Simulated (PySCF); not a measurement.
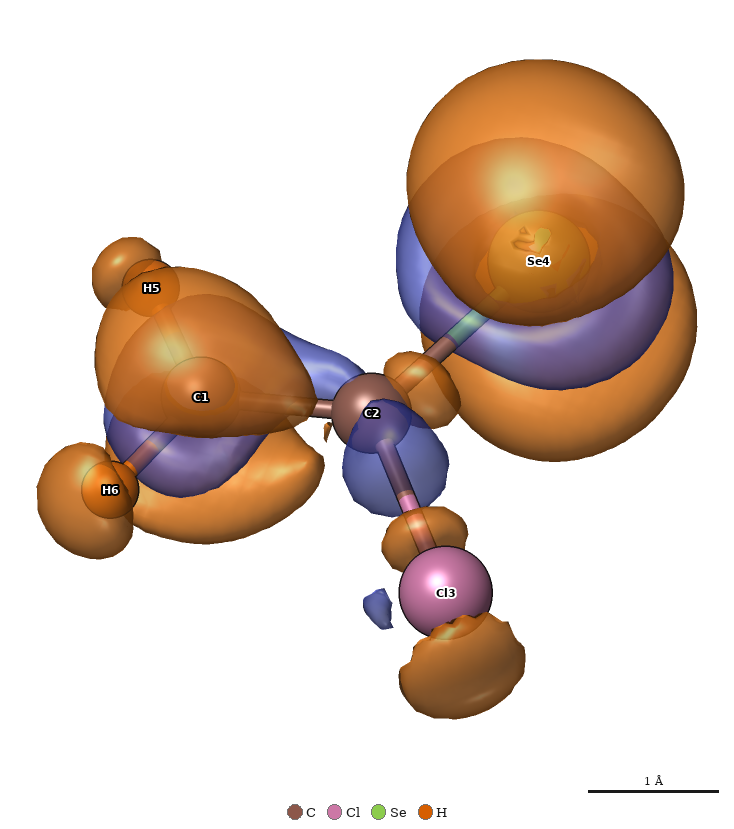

*C$_{2}$H$_{2}$ClSe, charge −1, SMILES `C=C(Cl)[Se-]`. Fukui function f⁻ = ρ(N) − ρ(N−1) at fixed geometry, surfaces at ±0.02 e/Å³ (orange positive, blue negative).*

PySCF calculation, B3LYP/def2-SVPD, gas phase; geometry: GFN2-xTB. No frequency check shows the geometry to be a minimum. GFN2-xTB bond lengths at metals and heavier atoms can be off by up to 0.1 Å and shapes distorted, which carries into these values.

Geometry (Å), atoms numbered from 1:

```
C1       0.8866   -1.7499    0.0000
C2       0.5297   -0.4722    0.0000
Cl3      1.8069    0.7169    0.0000
Se4     -1.2136    0.1682    0.0000
H5       0.1272   -2.5117    0.0000
H6       1.9186   -2.0612    0.0000
```

Question: On which atoms does the density change most on removal of an electron?

Answer: f⁻ (Hirshfeld-condensed) is largest on Se4 (0.59); the vertical detachment energy is 2.53 eV. Condensed values hint at sites of electrophilic attack but needn't mark the atom that reacts. Orbital relaxation makes it negative in places (0.18 e in all).

```
atom     f⁻  charge
  C1  +0.14   −0.19
  C2  +0.03   −0.04
 Cl3  +0.12   −0.18
 Se4  +0.59   −0.60
  H5  +0.05   +0.01
  H6  +0.07   −0.01
```

The PySCF run behind this (6 atoms in its input) took 3.5 min of wall time on one thread of Arm Neoverse V2. The host was shared with other jobs.
